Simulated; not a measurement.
Zr: single-point calculation

System: Zr (Im-3m, 1 atom in the cell).
Method: DFT, PBEsol, PAW with the program's default frozen-core files, scalar-relativistic, no spin polarisation.

Its volume is 0.45 times that of the source entry. It belongs to a series of runs on one base structure; here: volume scaled by 0.45, PAW files, ecut 300.

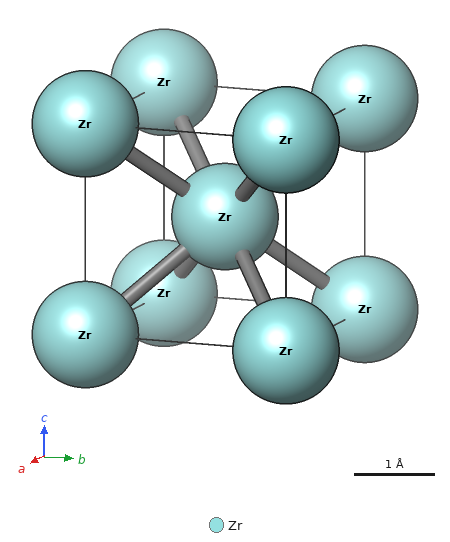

Fig. 1: The input geometry (ball-and-stick view of the cell 2 times as large as that of the calculation, set on its symmetry axes, seen slightly off an axis). Near neighbours in the crystal (not all of them lie inside the picture): Zr has 8 Zr at 2.34 Å.

**Input**
```yaml
crystal:
  lattice:
    - [-1.3497139939, 1.3497139939, 1.3497139939]
    - [1.3497139939, -1.3497139939, 1.3497139939]
    - [1.3497139939, 1.3497139939, -1.3497139939]
  atoms:
    - { symbol: Zr, position: [0.0, 0.0, 0.0] }
kpoints:
  mp_grid: { grid: [15, 15, 15] }
scf:
  occupations: { method: fermi_dirac, width: 0.08 }
hamiltonian:
  xc: pbesol
  pseudopotentials: { kind: paw }
output:
  forces: true
  stress: true
  eigenvalues: true
  write_density: true
  write_potential: true
  elf: true
  volumetric_format: npy
basis:
  ecutwfc: 300
```

Launch command:
```bash
dft run input.yaml --threads 1 --pin off --max-ram 2048MiB --backend cpu --events-out ev --progress --plain --runs-dir out
```

**What the program printed**
```
Warning: basis.ecutwfc = 300 eV is below the records' recommended 420 eV, and the density's cutoff is lower with it unless basis.ecutrho_ratio is high enough to keep the records' density cutoff: compare with a run at a higher cutoff
Engine: dft, x86_64-unknown-linux-gnu
Pseudopotentials: kind: paw
Pseudopotential: Zr, paw, valence charge 12, recommended cutoff 420 eV (normal), Zr.paw
Functional definition: PBEsol
  exchange = pbesol_x
  correlation = pbesol_c
Crystal: 1 atoms, lattice volume = 9.835 Å³
Basis set: ecut = 300 eV, 135 PW (Γ), exchange–correlation on 30×30×30 points (8 copies of the dense FFT grid, shifted against one another)
Bands: 10, of which v1, the nominal top of the filled ones, is band 6 counted from 1 (5 counted from 0)
Symmetry: 48 space group operations
Space group: Im-3m (ITA 229), of the structure as read, at distance tolerance 2.1e-5 Å
k-points: 120 of 3375
Non-local potential: Zr, projectors of the file, l = 0: 3, l = 1: 2, l = 2: 2, l = 3: 2
PAW form: soft (Blöchl's): semilocal exchange-correlation on the pseudo side does not see the compensation charge
PAW frozen core: Zr, regenerated for the run's functional, and the local potential with it (the file was generated under x = pbe(κ = 0.804, μ = 0.2195149727645171), c = pbe(β = 0.06672455060314922))
PAW one-centre angular grid: Zr, 590 points (default); XC on 64 Gauss nodes
Initial density: superposition of atomic densities (neutral atoms: chi_scale 0, normalization atom), corrected by the library's trained network
Initial wavefunctions: pseudopotential atomic-orbital guess
Functional: x = pbesol(κ = 0.804, μ = 0.12345679012345678), c = pbesol(β = 0.046)
SCF iter   1: F=—  HF=-4123.193268 eV  |F-HF|=—  |Δ(HF+E_count)|=         —  Δρ=1.37e-1  dr2=1.24e0  ethr=1.77e-3  ⟨swp⟩=5.1  Hψ=7325  notcnv=0
preconditioner: auto → none  [metal: Δε(μ)=0.068 eV  Ē_g=25.216 eV  σ=0.080 eV  W_gap=0.20  n_scr=0 (ndim 8)  ℏωp=37.4 eV  f_vac=0.000  D(μ)=0.40/eV (n_scr^D=0)]
SCF iter   2: F=—  HF=-4122.647721 eV  |F-HF|=—  |Δ(HF+E_count)|=   5.46e-1  Δρ=4.15e-2  dr2=7.62e-2  ethr=1.77e-3  ⟨swp⟩=2.0  Hψ=3364  notcnv=0
SCF iter   3: F=—  HF=-4122.619553 eV  |F-HF|=—  |Δ(HF+E_count)|=   2.82e-2  Δρ=1.08e-2  dr2=2.97e-3  ethr=6.35e-4  ⟨swp⟩=2.2  Hψ=2208  notcnv=0
SCF iter   4: F=—  HF=-4122.619868 eV  |F-HF|=—  |Δ(HF+E_count)|=   3.16e-4  Δρ=2.32e-4  dr2=2.42e-6  ethr=2.47e-5  ⟨swp⟩=1.0  Hψ=1200  notcnv=0
SCF iter   5: F=—  HF=-4122.619866 eV  |F-HF|=—  |Δ(HF+E_count)|=   2.46e-6  Δρ=2.28e-5  dr2=1.39e-8  ethr=2.02e-8  ⟨swp⟩=2.0  Hψ=1915  notcnv=0
SCF iter   6: F=-4122.619866 eV  HF=-4122.619866 eV  |F-HF|=1.82e-12  |Δ(HF+E_count)|=   1.28e-9  Δρ=5.46e-7  dr2=8.31e-12  ethr=1.16e-10  ⟨swp⟩=4.2  Hψ=5687  notcnv=0
the search or the solves at the SCF's close seem to have found levels that the self-consistency loop had missed (the run counts 1). By its estimate they hold under 1e-12 electrons; where the run keeps them, the occupations were computed again with them
SCF 1 converged in 6 iterations: F = -4122.619866 eV  dr2 = 8.31e-12
  greatest PAW one-centre occupation: 1.001 electrons in one spin orbital (limit 2), on the Zr atom at site 0 (counted from 0), in its partial waves of l = 0
```

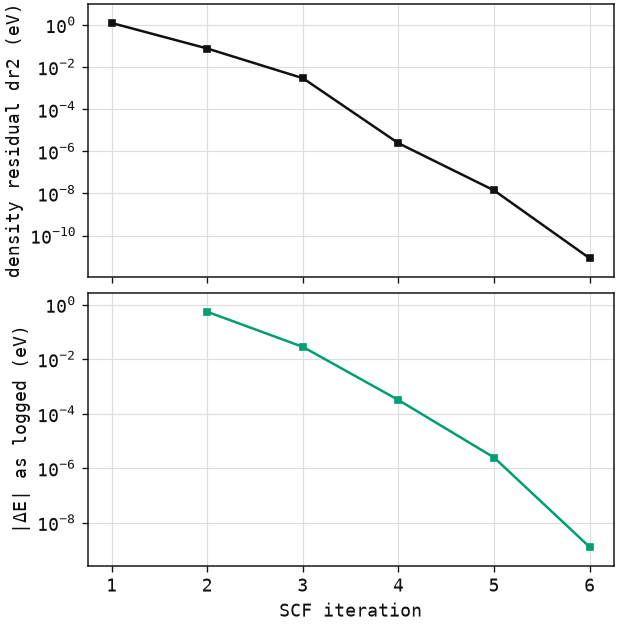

Fig. 2: Convergence of the self-consistent field: density residual dr2 and size of the energy change against the SCF iteration. The residual falls at every step.

```
SCF converged after 6 iterations
Free energy (F): -4122.619866 eV
Harris-Foulkes:  -4122.619866 eV  (|F-HF|=1.82e-12)
Internal energy: -4122.612135 eV  (E = F + TS)
E sigma→0 (E₀):  -4122.616000 eV
Entropy (-TS):   -0.007731 eV (-7.731 meV/atom)
Fermi energy:    34.307030 eV
--- Per-component energies (eV) ---
  E_band       = 143.027448
  E_kinetic    = 374.090173
  E_local      = -194.900679  (includes V_loc(G=0)·N_el)
  E_nonlocal   = 88.418605
  E_hartree    = 84.082773
  E_xc         = -172.558322
  E_vxc        = -206.596780  (∫ρ·V_xc dr)
  E_paw        = -2904.183143  (= ΣΔE_a)
  E_vpaw       = -86.149495  (= ΣTr[D̂ρ^β])
  E_aug_tail   = 0.000094  (compensation charges beyond the density's cutoff)
  E_ewald      = -1397.727357
  E_core_change = 0.165720  (= ΣΔE_core)
  E_smearing   = -0.007731  (= −TS)
  E_closure    = 0.000000  (closes the sum)
  Σ components = -4122.619866   (vs F -4122.619866, Δ=0.00e0)
--- Forces (eV/Å), atoms counted from 1 ---
  atom   1  Zr    -0.00000000     0.00000000     0.00000000
  max |Σ_I F_I| component: 8.01e-32 eV/Å
--- Stress (GPa, compression-positive) ---
      306.586378       0.000000      -0.000000
        0.000000     306.586378       0.000000
        0.000000       0.000000     306.586378
  P = ⅓ Tr σ = 306.5864 GPa (3065.864 kbar)
--- Band table (eV; the first three rows and the last of 120) ---
  k-point 0: bands = ["-16.4002", "11.6856", "11.6856", "11.6856", "31.7685", "34.7592", "34.7592", "34.7592", "40.3215", "40.3215"]
  k-point 1: bands = ["-16.2986", "11.2167", "11.5445", "11.6705", "32.1857", "34.4290", "34.7182", "35.2086", "39.6265", "40.2260"]
  k-point 2: bands = ["-16.0036", "9.9618", "11.1595", "11.6287", "32.5822", "33.6116", "35.0953", "36.5023", "38.8523", "40.0691"]
  k-point 119: bands = ["-11.5835", "5.8900", "5.9866", "5.9866", "25.2104", "25.4189", "46.5373", "46.5373", "47.0907", "51.8751"]
```

**File rho_z.tsv**
```
# z_ang	rho[e/angstrom^3]
# format = dft-planar-average/11
# lattice	-1.349713994	1.349713994	1.349713994
# lattice	1.349713994	-1.349713994	1.349713994
# lattice	1.349713994	1.349713994	-1.349713994
# sites	1
# site	40	0.000000000	0.000000000	0.000000000
0.000000	1.741408e0
0.155852	1.715310e0
0.311703	1.622437e0
0.467555	1.443629e0
0.623406	1.196383e0
0.779258	9.391323e-1
0.935109	7.360555e-1
1.090961	6.271120e-1
1.246812	6.271120e-1
1.402664	7.360555e-1
1.558515	9.391323e-1
1.714367	1.196383e0
1.870219	1.443629e0
2.026070	1.622437e0
2.181922	1.715310e0
```

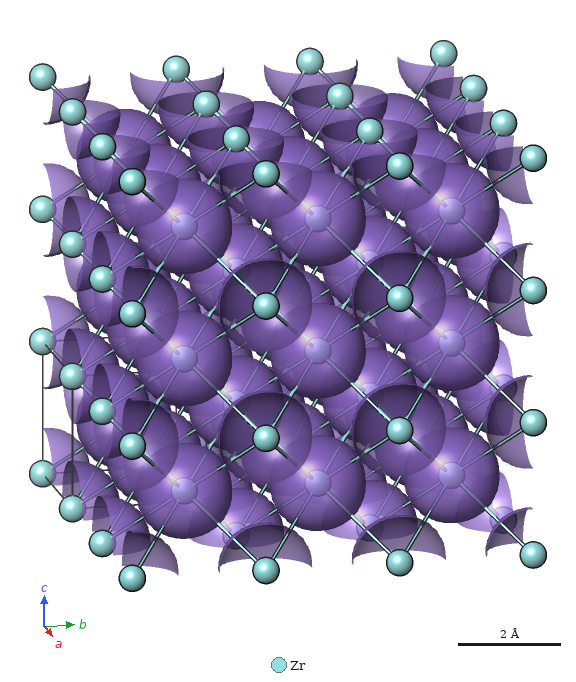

Fig. 3: Isosurface of the valence electron density at 1 e/Å³ (purple), seen slightly off an axis. Sticks mark near contacts. The outline is the cell set on symmetry axes. At this value the density breaks into separate islands; it holds about 70 % of the electrons treated as valence (semicore included). It is pinched off along the Zr–Zr (2.34 Å) contacts. On the grid the lowest density along these lines, outside the cores, is 0.68 e/Å³ (Zr–Zr, 2.34 Å). Core electrons are frozen (PAW), so the fields are smoothed inside the atomic spheres.

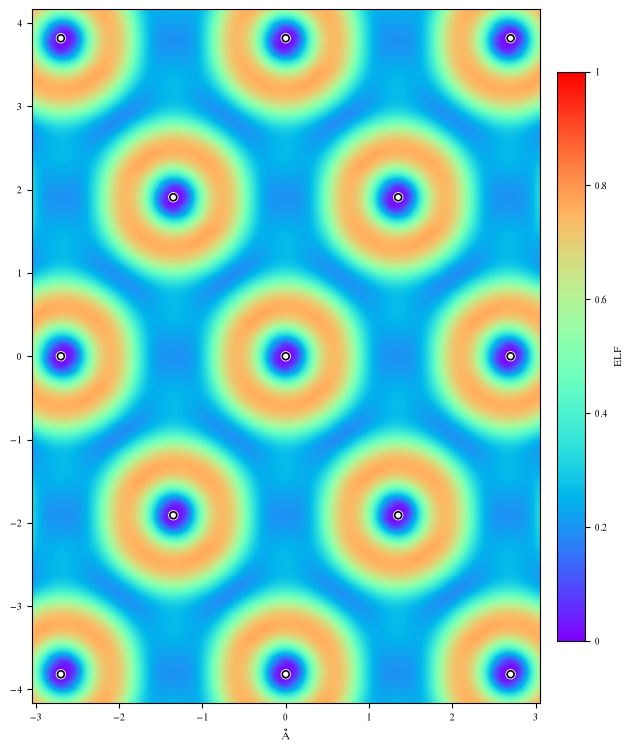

Fig. 4: ELF on the (11̄0) plane of the conventional cell. Circles mark the nuclei in the plane (Zr). The plane passes through Zr nuclei. Zr–Zr (2.34 Å): the ELF is about 0.20 at the midpoint; no shared electron pair. The strong features right at Zr lie inside the PAW spheres (semicore, d or f shells) and say nothing about bonding.

**Summary**

- outcome: converged
- space group (tolerance 0.01 Å): Im-3m (229)
- electrons treated: 12
- free energy: −4122.6199 eV
- Fermi energy: 34.307 eV
- pressure: 306.59 GPa
- largest force (length of the vector): under 0.001 eV/Å
- hardware: 1 thread of Intel Xeon (Granite Rapids), 192 GiB of memory available, shared host
- wall time: 0.86 s
- peak memory: 0.31 GiB

**Remarks**

Warnings of the run: the cutoff is below the recommended one.
